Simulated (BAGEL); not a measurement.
# doublet CH5AlO+ at 3 levels

Wanted: a comparison of 3 runs (UHF/3-21G, ROHF/6-31G*, UHF/6-31G*) of doublet CH5AlO+. 

Program for the calculation: BAGEL 1.2.2.

### 1 The molecule

CH5AlO+ has 8 atoms, charge +1, and is taken as a doublet. As SMILES of the parent species, `[CH3][AlH][OH]`. The coordinates come from a PBE0-D4/def2-TZVP relaxation. This is one conformer, not always the lowest. That shape belongs to the parent species and isn't relaxed for this state.

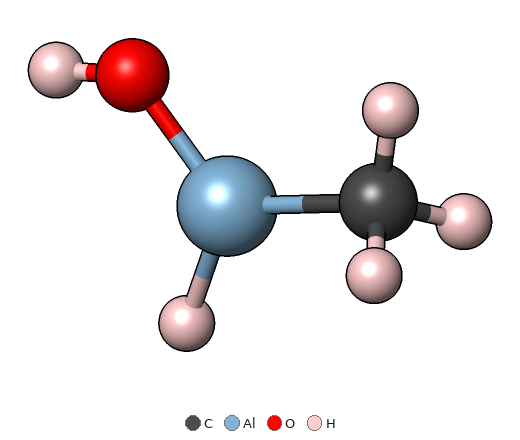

Viewed from a chosen angle; carbon dark grey, aluminium light blue, oxygen red, hydrogen pink.

### 2 The energy at UHF/3-21G (density fitting with qzvpp-jkfit) (run 1)

Input file calc.json:

```json
{ "bagel": [

{
  "title": "molecule",
  "basis": "3-21g",
  "df_basis": "qzvpp-jkfit",
  "angstrom": "true",
  "geometry": [
    { "atom": "C", "xyz": [   -0.777900,    0.982200,   -0.070900 ] },
    { "atom": "Al", "xyz": [    0.579700,   -0.394200,   -0.239900 ] },
    { "atom": "O", "xyz": [    0.544600,   -1.676400,    0.876800 ] },
    { "atom": "H", "xyz": [   -0.325100,    1.954500,    0.149300 ] },
    { "atom": "H", "xyz": [   -1.491400,    0.755400,    0.724300 ] },
    { "atom": "H", "xyz": [   -1.335700,    1.105000,   -1.004800 ] },
    { "atom": "H", "xyz": [    1.716800,   -0.394500,   -1.350200 ] },
    { "atom": "H", "xyz": [    1.181200,   -2.389100,    0.859500 ] }
  ]
},
{
  "title": "uhf",
  "charge": 1,
  "nopen": 1
},
{
  "title": "print",
  "file": "orbitals.molden",
  "orbitals": "true"
}

]}
```

Started as:

```sh
BAGEL_NUM_THREADS=1 BAGEL calc.json > calc.out
```

Log:

```text
* using 1 threads per process

  ===============================================================
  ===============================================================

  *** Geometry ***

  { "atom" : "C", "xyz" : [     -1.470018,      1.856089,     -0.133982 ] },
  { "atom" : "Al", "xyz" : [      1.095474,     -0.744930,     -0.453345 ] },
  { "atom" : "O", "xyz" : [      1.029145,     -3.167937,      1.656912 ] },
[... 4 lines of this table left out ...]
  { "atom" : "H", "xyz" : [      2.232144,     -4.514745,      1.624220 ] },

  Number of auxiliary basis functions:      370

  Since a DF basis is specified, we compute 2- and 3-index integrals:
    o Being stored without compression. Storage requirement is 0.005 GB

  Number of basis functions:       41
  Number of electrons      :       32

    * METHOD: MOLECULE                             0.09

  *** Open-shell HF ***

  === Nuclear Repulsion ===
    98.9765195895

      * DIIS with orbital gradients will be used.

  === UHF iteration (3-21g) ===
      0       -355.11712298          0.06776094           0.03
      1       -355.20976984          0.05189918           0.03
      2       -355.24958969          0.03748104           0.03
[... 22 lines of this table left out ...]
     25       -355.28814585          0.00000001           0.03
    * SCF iteration converged.

    * S^2 (UHF) is 0.8005

    * Permanent dipole moment:
           (   -0.020045,    -1.154993,     0.987484) a.u.

    * METHOD: UHF                                  0.84

    * METHOD: PRINT                                0.00

  ===============================================================
```

Wall time 1.1 s (1 thread of Arm Neoverse V1, shared host).

### 3 The energy at ROHF/6-31G(d) (density fitting with qzvpp-jkfit, spherical functions) (run 2)

calc.json: that of step 2 with these lines changed.

```diff
@@ -4,5 +4,5 @@
   "title": "molecule",
-  "basis": "3-21g",
+  "basis": "6-31gs.json",
   "df_basis": "qzvpp-jkfit",
-  "angstrom": "true",
+  "angstrom": true,
   "geometry": [
@@ -18,12 +18,4 @@
 },
-{
-  "title": "uhf",
-  "charge": 1,
-  "nopen": 1
-},
-{
-  "title": "print",
-  "file": "orbitals.molden",
-  "orbitals": "true"
-}
+{ "title": "rohf", "charge": 1, "nopen": 1 },
+{ "title": "print", "file": "orbitals.molden", "orbitals": true }
```

The basis set 6-31G* is read from a file made from the Basis Set Exchange's data (not shown).

Started as:

```sh
BAGEL_NUM_THREADS=1 BAGEL calc.json > calc.out
```

Log:

```text
* using 1 threads per process

  ===============================================================
  ===============================================================

  *** Geometry ***

  { "atom" : "C", "xyz" : [     -1.470018,      1.856089,     -0.133982 ] },
  { "atom" : "Al", "xyz" : [      1.095474,     -0.744930,     -0.453345 ] },
  { "atom" : "O", "xyz" : [      1.029145,     -3.167937,      1.656912 ] },
[... 4 lines of this table left out ...]
  { "atom" : "H", "xyz" : [      2.232144,     -4.514745,      1.624220 ] },

  Number of auxiliary basis functions:      370

  Since a DF basis is specified, we compute 2- and 3-index integrals:
    o Being stored without compression. Storage requirement is 0.009 GB

  Number of basis functions:       56
  Number of electrons      :       32

    * METHOD: MOLECULE                             0.12

  *** Open-shell HF ***

  === Nuclear Repulsion ===
    98.9765195895

      * DIIS with orbital gradients will be used.

  === ROHF iteration (6-31gs.json) ===
      0       -356.99124096          0.05856900           0.04
      1       -357.10201755          0.04511387           0.04
      2       -357.15837501          0.03222023           0.04
[... 17 lines of this table left out ...]
     20       -357.22496144          0.00000001           0.04
    * SCF iteration converged.

    * S^2 (ROHF) is 0.7500

    * Permanent dipole moment:
           (    0.457601,    -1.464869,     0.783526) a.u.

    * METHOD: ROHF                                 0.96

    * METHOD: PRINT                                0.01

  ===============================================================
```

Wall time 1.2 s (1 thread of Arm Neoverse V1, shared host).

### 4 The energy at UHF/6-31G(d) (density fitting with qzvpp-jkfit, spherical functions) (run 3)

Input file job.json:

```json
{ "bagel" : [

{
  "title" : "molecule",
  "basis" : "6-31gs.json",
  "df_basis" : "qzvpp-jkfit",
  "angstrom" : true,
  "geometry" : [
    { "atom" : "C", "xyz" : [      -0.777900,       0.982200,      -0.070900 ] },
    { "atom" : "Al", "xyz" : [       0.579700,      -0.394200,      -0.239900 ] },
    { "atom" : "O", "xyz" : [       0.544600,      -1.676400,       0.876800 ] },
    { "atom" : "H", "xyz" : [      -0.325100,       1.954500,       0.149300 ] },
    { "atom" : "H", "xyz" : [      -1.491400,       0.755400,       0.724300 ] },
    { "atom" : "H", "xyz" : [      -1.335700,       1.105000,      -1.004800 ] },
    { "atom" : "H", "xyz" : [       1.716800,      -0.394500,      -1.350200 ] },
    { "atom" : "H", "xyz" : [       1.181200,      -2.389100,       0.859500 ] }
  ]
},

{ "title" : "uhf", "charge" : 1, "nopen" : 1 },

{ "title" : "print", "file" : "orbitals.molden", "orbitals" : true }

]}
```

The basis set 6-31G* is read from a file made from the Basis Set Exchange's data (not shown).

Started as:

```sh
BAGEL_NUM_THREADS=1 BAGEL job.json > job.out
```

Log:

```text
* using 1 threads per process

  ===============================================================
  ===============================================================

  *** Geometry ***

  { "atom" : "C", "xyz" : [     -1.470018,      1.856089,     -0.133982 ] },
  { "atom" : "Al", "xyz" : [      1.095474,     -0.744930,     -0.453345 ] },
  { "atom" : "O", "xyz" : [      1.029145,     -3.167937,      1.656912 ] },
[... 4 lines of this table left out ...]
  { "atom" : "H", "xyz" : [      2.232144,     -4.514745,      1.624220 ] },

  Number of auxiliary basis functions:      370

  Since a DF basis is specified, we compute 2- and 3-index integrals:
    o Being stored without compression. Storage requirement is 0.009 GB

  Number of basis functions:       56
  Number of electrons      :       32

    * METHOD: MOLECULE                             0.12

  *** Open-shell HF ***

  === Nuclear Repulsion ===
    98.9765195895

      * DIIS with orbital gradients will be used.

  === UHF iteration (6-31gs.json) ===
      0       -356.99124096          0.05856900           0.04
      1       -357.11100309          0.04512943           0.04
      2       -357.16918978          0.03224838           0.04
[... 21 lines of this table left out ...]
     24       -357.23012529          0.00000001           0.04
    * SCF iteration converged.

    * S^2 (UHF) is 0.7879

    * Permanent dipole moment:
           (    0.243855,    -1.335625,     0.883493) a.u.

    * METHOD: UHF                                  1.12

    * METHOD: PRINT                                0.01

  ===============================================================
```

Wall time 1.4 s (1 thread of Arm Neoverse V1, shared host).

### 5 Overview of the runs

| run | level | energy (Eh) | ⟨S²⟩ | wall time |
| --- | --- | --- | --- | --- |
| 1 | UHF/3-21G (density fitting with qzvpp-jkfit) | -355.288146 | 0.800 | 1.1 s |
| 2 | ROHF/6-31G* (density fitting with qzvpp-jkfit, spherical functions) | -357.224961 | 0.750 | 1.2 s |
| 3 | UHF/6-31G* (density fitting with qzvpp-jkfit, spherical functions) | -357.230125 | 0.788 | 1.4 s |

### 6 Results

| quantity | value |
| --- | --- |
| run 3: total energy | -357.23013 Eh |
| run 3: ⟨S²⟩ | 0.788 |

Over the runs the total energy spans 52.844 eV. All runs together took 3.7 s, the longest 1.4 s.
